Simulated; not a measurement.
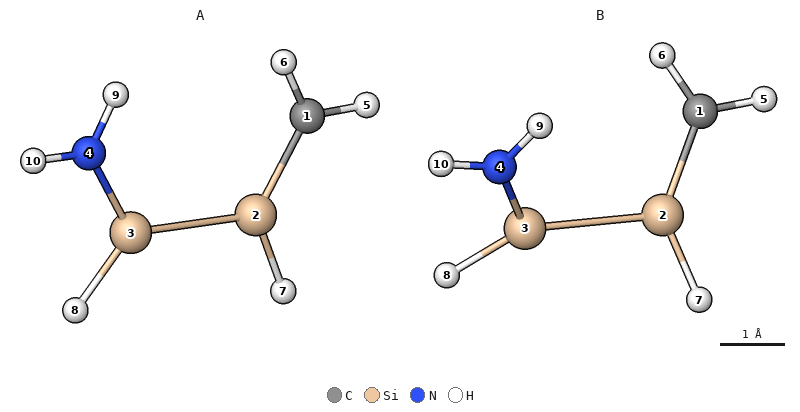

Two geometries of CH$_{6}$NSi$_{2}$ (charge +1), drawn at one scale. One is the start of a relaxation, the other its converged end. A ball-and-stick model, seen at a tilt.

These are results of an electronic-structure code, RKS PBE-D4/6-31G, not measurements. Set-up: no spin polarisation; force threshold 0.02 eV/Å; at most 40 steps.

### Which of the two is the end point?

Structure A is the relaxed one. The run prepares the start of a later molecular dynamics calculation, from a guessed geometry. Over 11 accepted moves (14 points after the start) the energy falls by 0.237 eV. The largest force component goes from 0.89 to 0.02 eV/Å. The line search rejected the trial steps at points 1, 7, 11 of the run, counted from 0. The largest move after the best rigid fit is that of H8, 0.89 Å. By element the largest moves are H 0.89 Å, N 0.30 Å, Si 0.24 Å, C 0.24 Å. Near-neighbour distances that change, for instance: Si3–H8 1.460 → 1.500 Å, Si3–N4 1.683 → 1.722 Å, Si2–H7 1.461 → 1.495 Å, C1–H5 1.078 → 1.096 Å. Among the angles between lasting bonds that change: Si2–Si3–H8 140.1° → 127.3°, N4–Si3–H8 103.9° → 110.7°, C1–Si2–H7 133.9° → 127.3°. Among other motions, groups turn about Si2–Si3 by about 45°.

Run time: the PBE-D4/6-31G relaxation behind this (10 atoms in its input) took 36 s of wall time on one thread (processor not recorded). Command: `dft run input.yaml --threads 1 --pin off --max-ram 2048MiB --backend cpu --events-out ev --progress --plain --runs-dir out`. The program was a development build.
